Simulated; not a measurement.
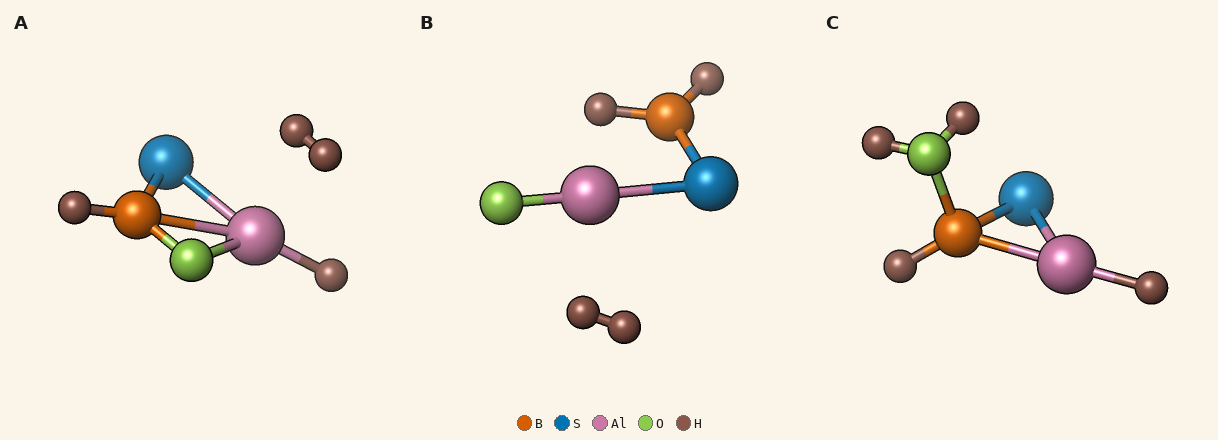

3 stationary structures of one formula. Geometries: PBE-D4/def2-SVP. Electronic energies: PBE-D4/def2-SVP, without zero-point energy. No frequency run is at hand to confirm each as a minimum. Each is one conformer, not always the lowest.

Question: Which structure is the most stable?

Answer: A is lowest (C1); C lies 2.649 eV above it (C1), B lies 2.825 eV above it (C1).

Cost: 3 timed runs behind this (inputs of 8 atoms) needed 20 to 97 s of wall time each, on 2 threads of Arm Neoverse V1. The hosts were shared, and the program was a development build.
